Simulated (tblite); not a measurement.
## Run report: C4H10BNO2, frequency calculation

C4H10BNO2, SMILES CNB1OCCCO1, computed with GFN2-xTB harmonic vibrations, gas phase (tblite 0.8.0).

It belongs to a series of runs on one base structure; here: constitutional isomer.

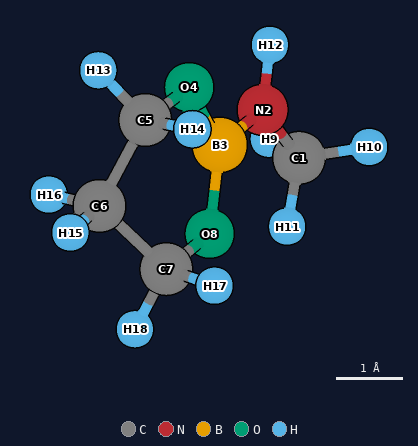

Fig. 1: The input geometry (ball-and-stick view, seen at a tilt; atoms are numbered from 1 in the order of the input). Bond lengths as drawn: B–N 1.40 Å, B–O 1.38 Å, C–C 1.53 Å, C–H 1.09 to 1.10 Å, C–N 1.44 Å, C–O 1.41 Å and H–N 1.01 Å.

Input
```
{"job": {"kind": "ir", "xc": "GFN2-xTB", "basis": "xTB"}, "charge": 0, "multiplicity": 1}
C      2.943477    -0.448949    -0.450383
N      1.944913     0.527123    -0.084078
B      0.566144     0.301189     0.048254
O     -0.219378     1.377619     0.403588
C     -1.610056     1.193259     0.538525
C     -2.122052     0.068300    -0.359153
C     -1.310264    -1.191331    -0.063408
O      0.073486    -0.962472    -0.190678
H      3.462285    -0.155446    -1.367871
H      3.685721    -0.571694     0.344213
H      2.441180    -1.398229    -0.615244
H      2.304786     1.450591     0.090544
H     -2.086255     2.145949     0.280163
H     -1.838569     0.963224     1.589285
H     -3.182039    -0.109730    -0.180790
H     -1.972156     0.350295    -1.403309
H     -1.521884    -1.538570     0.958290
H     -1.568098    -1.994810    -0.762934
```

The first line tells a small driver script what to run in tblite; the rest is the geometry in Å.

Launched with:
```bash
OMP_NUM_THREADS=1 python <driver script> task.json out
```

Output
```
mode    cm-1     km/mol
  1      96.9      6.59
  2     126.3      0.51
  3     137.7      1.39
  4     157.5      1.24
  5     165.3      0.21
  6     296.0      2.00
  7     380.7      3.51
  8     450.6      5.95
  9     478.0      2.90
 10     523.6      0.18
 11     542.2    194.40
 12     606.5      3.90
 13     743.3      0.56
 14     903.9      0.32
 15     910.8      8.87
 16     944.3      3.40
 17     969.2     23.48
 18    1047.4     45.31
 19    1081.4     20.65
 20    1115.1      0.50
 21    1116.9     36.70
 22    1125.3     10.68
 23    1150.9    199.56
 24    1158.4    165.65
 25    1191.2     21.64
 26    1215.5    113.93
 27    1248.5      6.51
 28    1282.2    209.26
 29    1321.2     13.94
 30    1336.2     40.26
 31    1338.8     38.96
 32    1403.6     44.93
 33    1454.8    341.55
 34    1457.6     28.69
 35    1478.3      0.77
 36    1481.5      5.25
 37    1487.9      1.26
 38    1501.2     80.69
 39    2865.5      0.79
 40    2870.9    121.01
 41    2921.4     77.17
 42    2921.7     54.56
 43    2922.2     39.29
 44    2947.2     78.93
 45    2987.6     41.37
 46    3002.4     43.35
 47    3050.2     12.55
 48    3490.5      4.43
```

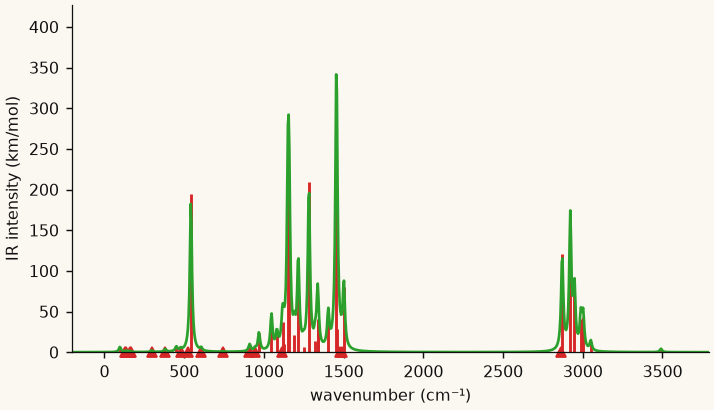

Fig. 2: Harmonic infrared spectrum, unscaled: sticks (degenerate modes added up, dark ones marked on the axis) with a Lorentzian envelope of 16 cm⁻¹ full width, scaled to the tallest stick. 48 modes from 97 to 3490 cm⁻¹, none imaginary. The strongest line is at 1455 cm⁻¹ (342 km/mol).

Summary

```json
{"quantity": "outcome", "value": "converged"}
{"quantity": "total energy", "value": "−709.1931 eV"}
{"quantity": "zero-point energy", "value": "93.5030 kcal/mol"}
{"quantity": "hardware", "value": "1 CPU thread, shared host"}
{"quantity": "wall time", "value": "1.7 s"}
{"quantity": "peak memory", "value": "0.18 GiB"}
```

Hardware used: one thread of Intel Xeon at 2.5 GHz. The machine was shared with other jobs.
